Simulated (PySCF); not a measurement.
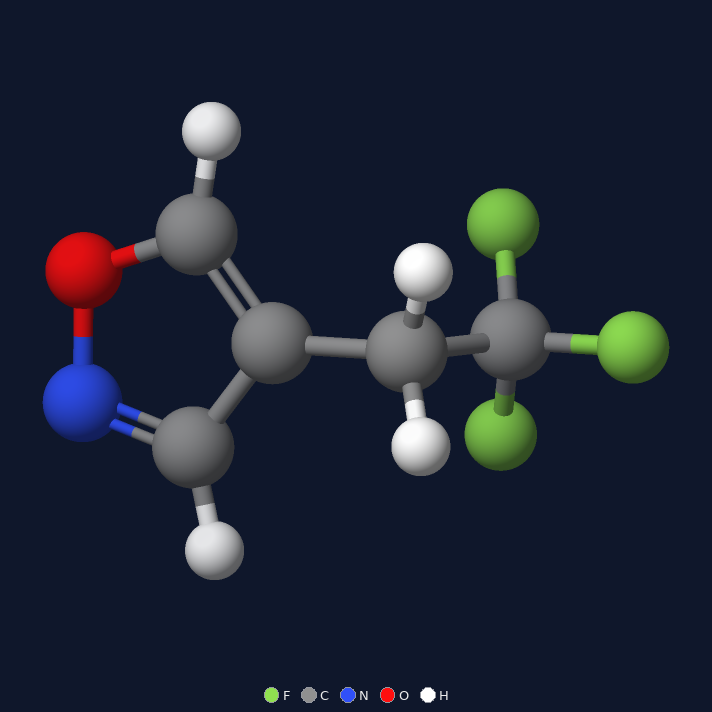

Ball-and-stick drawing of a structure.

Computed geometry: GFN2-xTB optimisation. No frequency run is at hand to confirm it as a minimum.

Which formula does it have?

Answer. C₅H₄F₃NO, 14 atoms: 5 carbon, 4 hydrogen, 3 fluorine, 1 nitrogen and 1 oxygen.

Does it have rings?

Answer. Independent rings (smallest set): 1 of 5 members, 1 of them aromatic.

Count the bonded pairs by element.

Answer. 4 C–C, 4 C–H, 3 C–F, 1 C–N, 1 N–O, 1 C–O.

Name some functional groups or characteristic bonds that it holds.

Answer. Among them: C–F bond.

What is its SMILES?

Answer. FC(F)(F)Cc1cnoc1

More results for the same structure follow; atom numbers are the same in all pictures, views and colours differ.

### Symmetry

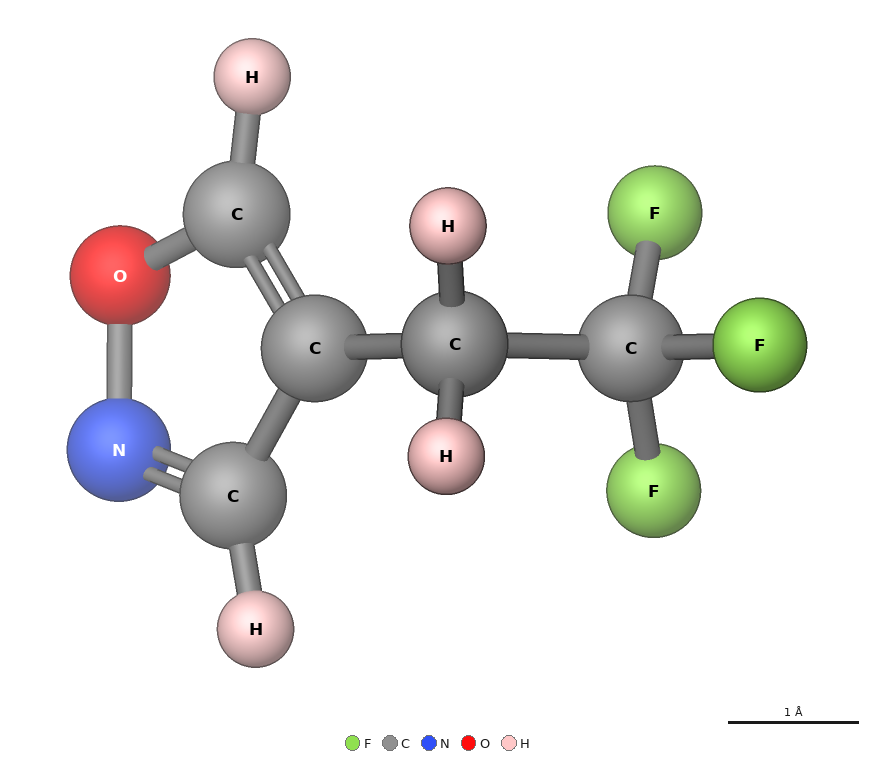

Depth is shown by fading: the farther an atom, the more it takes the colour of the background. No frequency run is at hand to confirm it as a minimum. Masses are those of the most abundant isotopes; constants are for the rigid equilibrium geometry.

What kind of rotor is it, and what are its rotational constants in GHz?

Answer. An asymmetric top (C1): A = 3.30, B = 0.800, C = 0.752 GHz. Ray's parameter κ is −0.96, close to the prolate limit.

### Dipole moment

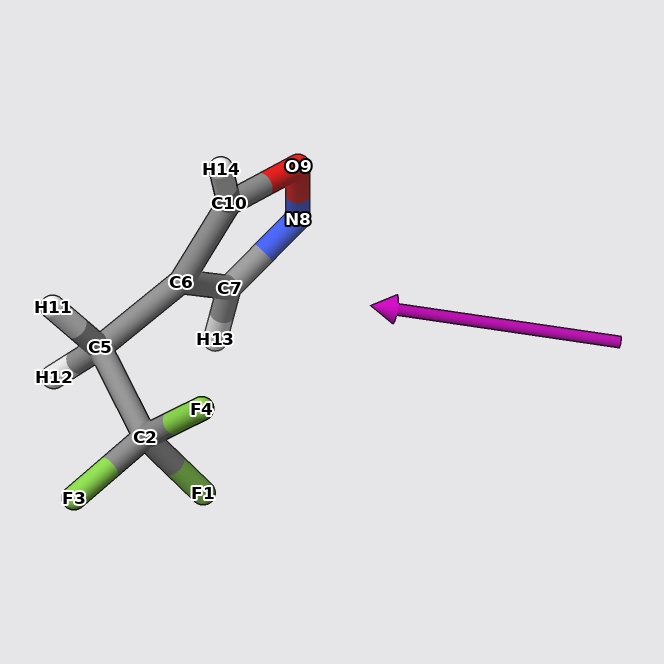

The arrow beside the molecule shows the direction of the dipole moment, from the negative to the positive end (its length means nothing). No frequency run is at hand to confirm it as a minimum. Level of theory: B3LYP/pcJ-1, gas phase (PySCF 2.14.0).

Estimate the dipole moment.

Answer. 2.93 D; it points from the side of N8 to the side of H11 (the outermost atoms at the two ends).

### Spin–spin coupling

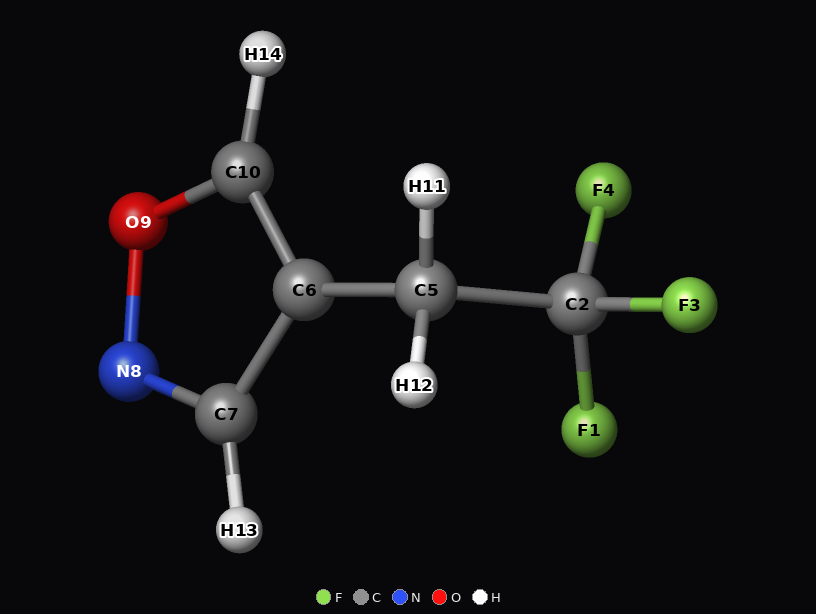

No frequency run is at hand to confirm it as a minimum. Properties computed with B3LYP/pcJ-1 indirect spin-spin coupling, non-relativistic, gas phase (PySCF 2.14.0). Isotopes: 13C, 19F, 1H, 15N, 17O.

Give the spin–spin coupling constants of these pairs, with the number of bonds between them: C2/F3, F1/F4, F3/F4, F3/C5, F1/H11, F1/H12, F1/C6, F4/H12.

```json
{"pair": "C2, F3", "bonds apart": "1", "J (Hz)": "−344.7"}
{"pair": "F1, F4", "bonds apart": "2", "J (Hz)": "72.9"}
{"pair": "F3, F4", "bonds apart": "2", "J (Hz)": "66.5"}
{"pair": "F3, C5", "bonds apart": "2", "J (Hz)": "32.7"}
{"pair": "F1, H11", "bonds apart": "3", "J (Hz)": "24.0"}
{"pair": "F1, H12", "bonds apart": "3", "J (Hz)": "1.3"}
{"pair": "F1, C6", "bonds apart": "3", "J (Hz)": "−0.5"}
{"pair": "F4, H12", "bonds apart": "3", "J (Hz)": "23.7"}
```

Density functionals are unreliable for couplings to fluorine, so those rows may be far off.

### Quadrupole coupling

No frequency run is at hand to confirm it as a minimum. Electric field gradients from the ground-state density, B3LYP/pcJ-1 (PySCF 2.14.0), non-relativistic apart from any core potentials.

Give the largest field-gradient component, the quadrupole coupling constant and the asymmetry for 14N at N8 (Q = 20.44 mb), 17O at O9 (Q = −25.6 mb).

```
atom  V_zz (a.u.)  e²qQ/h (MHz)     η
  N8       −1.254         −6.02  0.89
  O9        1.741        −10.48  0.06
```

The B3LYP/pcJ-1 indirect spin-spin coupling run behind this (14 atoms in its input) needed 2.6 min (wall time) on one thread (processor not recorded).
